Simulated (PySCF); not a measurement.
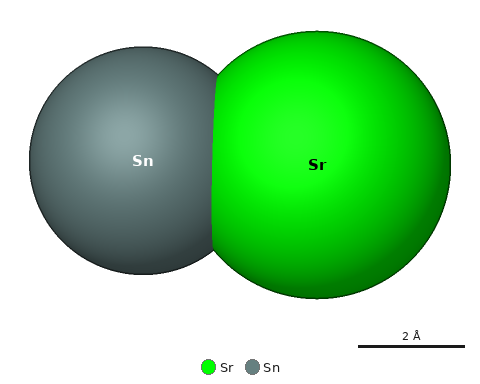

A diatomic species, drawn at its PBEsol/STO-3G (UKS) bond length. The species has charge +1 and is a spin doublet. Singly occupied orbitals: π↑. Program: PySCF 2.14.0; non-relativistic.

Give the equilibrium distance, the harmonic wavenumber and the dissociation energy to ground-configuration atoms with CCSD(T)/STO-3G (ROHF); CCSD/STO-3G (ROHF); MN15/STO-3G (UKS); PBE0/STO-3G (UKS); PBEsol/STO-3G (UKS); SCS-MP2/STO-3G (ROHF); r2SCAN/STO-3G (UKS).

The species is SnSr(+).

```
                level  r_e (Å)  ω_e (cm⁻¹)  D_e (eV)
CCSD(T)/STO-3G (ROHF)    3.365         165      1.86
   CCSD/STO-3G (ROHF)    3.366         165      1.84
    MN15/STO-3G (UKS)    3.312         157      2.36
    PBE0/STO-3G (UKS)    3.317         165      2.10
  PBEsol/STO-3G (UKS)    3.312         160      2.40
SCS-MP2/STO-3G (ROHF)    3.354         169      1.56
  r2SCAN/STO-3G (UKS)    3.336         161      1.92
```
